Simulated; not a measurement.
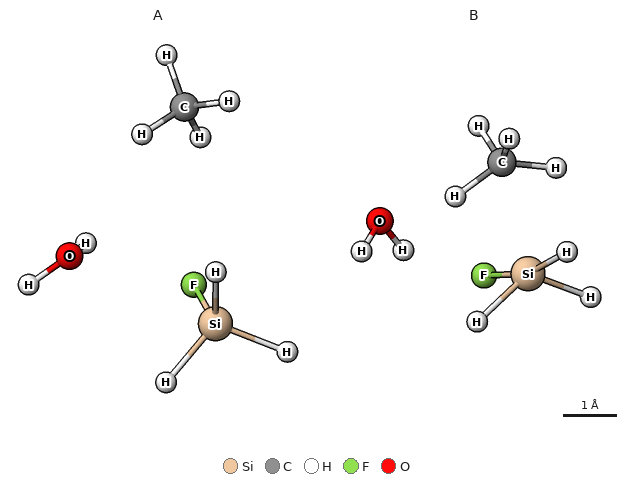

Two geometries of CH₉FOSi (started from a transition state, displaced along its imaginary mode), drawn at one scale. One is the start of a relaxation, the other its converged end. Style: ball-and-stick. Shown face on.

These are results of an electronic-structure code, RKS PBE0-D4/def2-TZVP, not measurements. (force threshold 0.005 eV/Å; at most 200 steps)

> Which one is relaxed?

Structure A is the relaxed one. After 28 accepted moves (32 points after the start) the energy has fallen by 231.5 kJ/mol. The largest force component goes from 2.9 to 0.0019 eV/Å. The line search rejected the trial steps at points 8, 12, 17, 19 of the run, counted from 0. The largest move after the best rigid fit is that of an H atom, 1.38 Å. Largest moves by element: H 1.38 Å, C 1.06 Å, Si 0.95 Å, O 0.83 Å, F 0.53 Å. Among the contacts that change: C–Si 2.176 → 4.163 Å, H–Si 2.015 → 3.885 Å, H–Si 2.119 → 3.686 Å, F–Si 1.683 → 1.611 Å. Among the angles between lasting bonds that change: H–Si–F 165.6° → 109.5°, H–C–H 132.7° → 109.6°, H–Si–F 87.2° → 106.0°. Cost: 47 s on 8 threads of Arm Neoverse V2, with other jobs on the host.
